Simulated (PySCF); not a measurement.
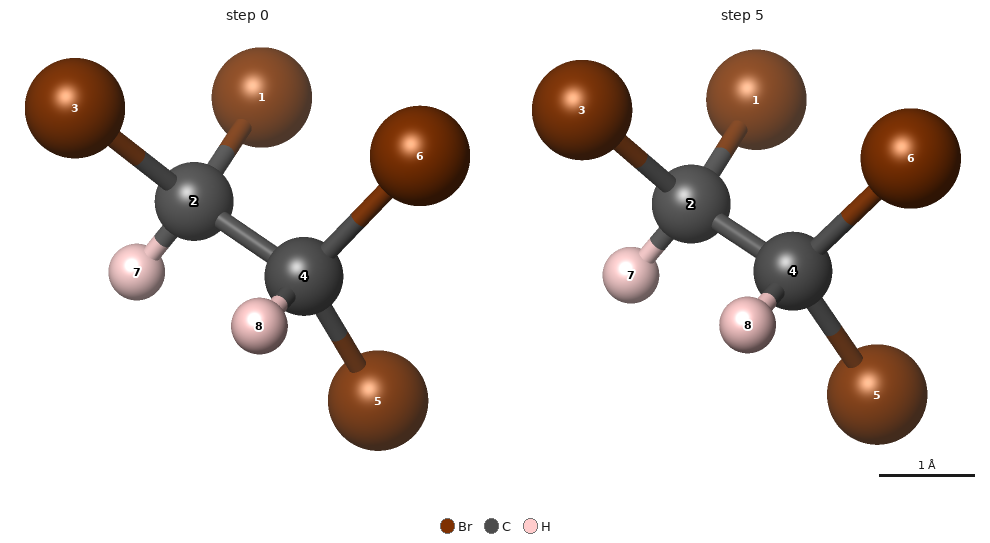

The structure of C$_{2}$H$_{2}$Br$_{4}$ before (left) and after (right) a relaxation, at one scale.

Style: ball-and-stick. Shown from a free direction.

The start comes from MMFF94s. Its atoms were then displaced at random by about 0.03 Å.

These are results of PySCF, PBE0-D3(BJ)/def2-SVP geometry optimisation, gas phase, not measurements. 

Question: What changed between the two?

Answer: The largest move after the best rigid fit is that of Br3, 0.14 Å. Largest moves by element: Br 0.14 Å, C 0.08 Å, H 0.07 Å. Some distances before and after: Br3–Br6 3.718 → 3.549 Å, C2–C4 1.624 → 1.519 Å, Br1–Br6 3.452 → 3.527 Å, C4–Br5 1.881 → 1.936 Å. Among the angles between lasting bonds that change: Br3–C2–C4 114.2° → 109.9°, C2–C4–Br6 109.8° → 113.7°, Br5–C4–Br6 115.8° → 111.9°. The energy falls by 22.6 kJ/mol in 5 geometry steps. The run took 2.9 min on 1 thread of Intel(R) Xeon(R) Platinum 8175M CPU @ 2.50GHz (shared host).
